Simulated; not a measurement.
```tsv
atom	x (Å)	y (Å)	z (Å)
C	0.4151	0.4687	-1.4377
C	0.4881	-0.3690	-0.1656
C	1.9321	-0.5693	0.2684
N	-0.2784	0.1749	0.9472
Sn	-2.3033	0.1099	0.9234
H	0.8350	1.4641	-1.2600
H	-0.6183	0.5973	-1.7705
H	0.9775	0.0081	-2.2548
H	0.0654	-1.3586	-0.3861
H	2.3924	0.3949	0.5093
H	2.5258	-1.0316	-0.5245
H	1.9802	-1.1986	1.1582
H	0.0889	1.0772	1.2260
H	-2.6966	-1.5416	0.7554
H	-3.0188	0.9961	-0.3632
H	-2.8080	0.7549	2.4186
```

Geometry: PBE0-D4/def2-TZVP; core potentials replace the inner electrons of Sn.

All numbers below come from RKS PBE0-D4/def2-TZVPP.

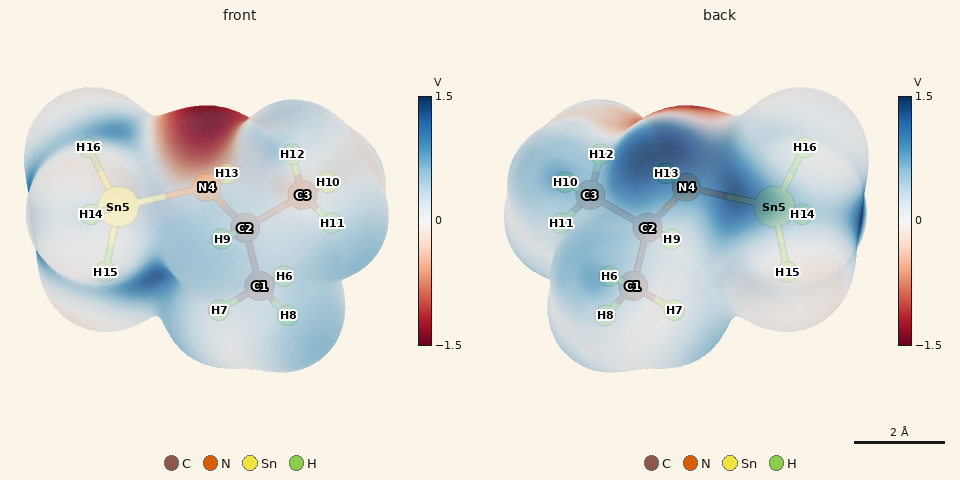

C$_{3}$H$_{11}$NSn (SMILES CC(C)[NH][SnH3]). The electrostatic potential painted on the density surface at 0.002 e/bohr³, seen from the front and from behind; the colour scale runs from red (negative) to blue (positive).

### Describe the electrostatic potential map.

The most negative region (about −1.4 V) lies over N4, the most positive (about +1.4 V) over Sn5 and H13. N4 is a likely acceptor of a hydrogen bond.

Timing: the PBE0-D4/def2-TZVPP single point behind this (16 atoms in its input) took 7.5 s of wall time on 4 threads of Arm Neoverse V1. Command: `dft run in.yaml --threads 4 --pin off --events-out ev --progress --plain --max-ram 11315MiB`. The host was shared, and the program was a development build.
